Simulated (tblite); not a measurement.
# Frequency calculation of C16H14O2

- system: C16H14O2
- method: GFN2-xTB harmonic vibrations, gas phase (tblite 0.8.0)

It belongs to a series of runs on one base structure; here: H replaced by OCH3.

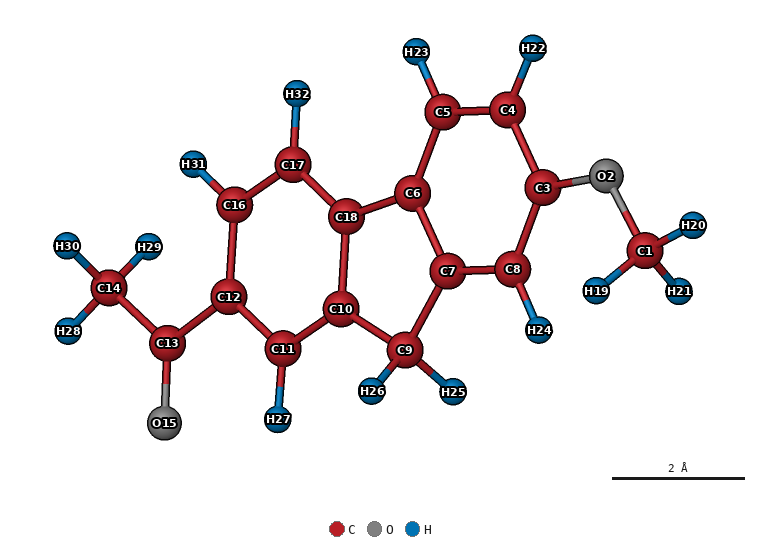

**Figure 1.** The structure as given in the input (ball-and-stick view, seen at a tilt; atoms are numbered from 1 in the order of the input).

Input file:
```
{"job": {"kind": "ir", "xc": "GFN2-xTB", "basis": "xTB"}, "charge": 0, "multiplicity": 1}
C     -5.718701    -0.219255    -0.296499
O     -4.946061    -0.607350     0.812957
C     -3.592144    -0.490650     0.743556
C     -2.899125    -0.893466     1.891246
C     -1.524318    -0.828485     1.956427
C     -0.823169    -0.351765     0.856288
C     -1.516107     0.053150    -0.293427
C     -2.892481    -0.011226    -0.362558
C     -0.553111     0.528854    -1.341757
C      0.775955     0.351295    -0.666023
C      2.035651     0.620826    -1.139497
C      3.149172     0.374805    -0.325258
C      4.481512     0.686970    -0.892085
C      5.688815     0.421787    -0.023685
O      4.601511     1.138911    -2.011429
C      2.960713    -0.142787     0.959017
C      1.693865    -0.415653     1.440441
C      0.595763    -0.168752     0.628221
H     -5.586978     0.843021    -0.526646
H     -6.754251    -0.399037    -0.011311
H     -5.479670    -0.816294    -1.182586
H     -3.479857    -1.257336     2.723821
H     -1.006483    -1.143375     2.849445
H     -3.401956     0.305797    -1.259330
H     -0.622620    -0.063961    -2.257023
H     -0.730558     1.572497    -1.612520
H      2.201359     1.020340    -2.129176
H      6.585953     0.697513    -0.572081
H      5.738531    -0.632261     0.239860
H      5.631629     1.009180     0.889917
H      3.810261    -0.336658     1.594990
H      1.561681    -0.815030     2.435165
```

The first line tells a small driver script what to run in tblite; the rest is the geometry in Å.

Run on 1 CPU thread, shared host.

Launched with:
```bash
OMP_NUM_THREADS=1 python <driver script> task.json out
```

Output:
```
mode    cm-1     km/mol
  1      25.5      5.62
  2      39.3      1.30
  3      72.8      3.06
  4     108.1      3.14
  5     125.5      2.15
  6     148.1      0.01
  7     186.9      1.90
  8     193.6      0.59
  9     202.1      0.50
 10     224.4      0.87
 11     236.0      5.55
 12     252.3      0.93
 13     301.2      3.73
 14     346.5      0.78
 15     394.6      2.09
 16     412.3      5.85
 17     413.8      0.03
 18     427.3      6.24
 19     475.1      3.70
 20     490.3     13.12
 21     514.5      0.27
 22     539.7      3.81
 23     548.5      0.28
 24     577.6      0.35
 25     602.2      3.64
 26     603.3     22.49
 27     662.1      0.30
 28     695.2     13.42
 29     706.4      3.10
 30     720.5      3.50
 31     787.3      4.30
 32     811.1     44.40
 33     828.9      0.17
 34     859.5      0.58
 35     885.9      0.96
 36     900.0      5.48
 37     906.0      6.43
 38     908.9      0.53
 39     921.7     10.65
 40     945.9     43.93
 41     986.3     17.61
 42     989.9     32.66
 43     995.7      2.38
 44    1065.0     33.82
 45    1083.6      0.03
 46    1088.5      6.32
 47    1114.9     95.50
 48    1121.7      1.97
 49    1156.0     11.08
 50    1157.7     17.41
 51    1162.4      4.63
 52    1177.9    154.14
 53    1202.4     79.51
 54    1211.7    123.41
 55    1244.7      0.40
 56    1258.5    220.82
 57    1270.3     87.55
 58    1307.6    315.47
 59    1341.0      9.26
 60    1363.2     59.97
 61    1369.4     57.56
 62    1401.4      0.25
 63    1418.4     15.21
 64    1426.8     55.28
 65    1441.4     29.34
 66    1449.9     13.44
 67    1463.8      8.23
 68    1468.0      9.26
 69    1472.2      5.72
 70    1478.9     94.41
 71    1483.9     28.45
 72    1571.4      6.09
 73    1584.6      7.80
 74    1594.9    331.64
 75    1611.3     45.60
 76    1714.9    389.17
 77    2930.8     40.86
 78    2944.4     32.96
 79    2951.1     15.87
 80    2974.1     16.77
 81    3026.0     19.18
 82    3028.8     14.30
 83    3031.1      6.09
 84    3054.4     19.58
 85    3081.0     12.42
 86    3090.1     17.42
 87    3091.6      8.79
 88    3096.9     33.21
 89    3101.6     36.97
 90    3110.9     28.63
```

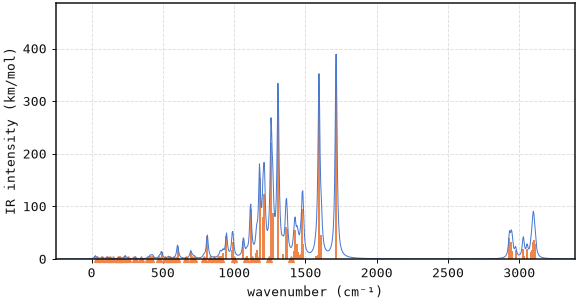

**Figure 2.** Harmonic infrared spectrum, unscaled: sticks (degenerate modes added up, dark ones marked on the axis) with a Lorentzian envelope of 16 cm⁻¹ full width, scaled to the tallest stick. 90 modes from 26 to 3111 cm⁻¹, none imaginary. The strongest line is at 1715 cm⁻¹ (389 km/mol).

Results in brief:

| quantity | value |
| --- | --- |
| outcome | converged |
| total energy | −1347.9503 eV |
| zero-point energy | 156.9150 kcal/mol |
| wall time | 3 s |
| peak memory | 0.18 GiB |

Hardware used: one thread of Arm Neoverse V1. The machine was shared with other jobs.
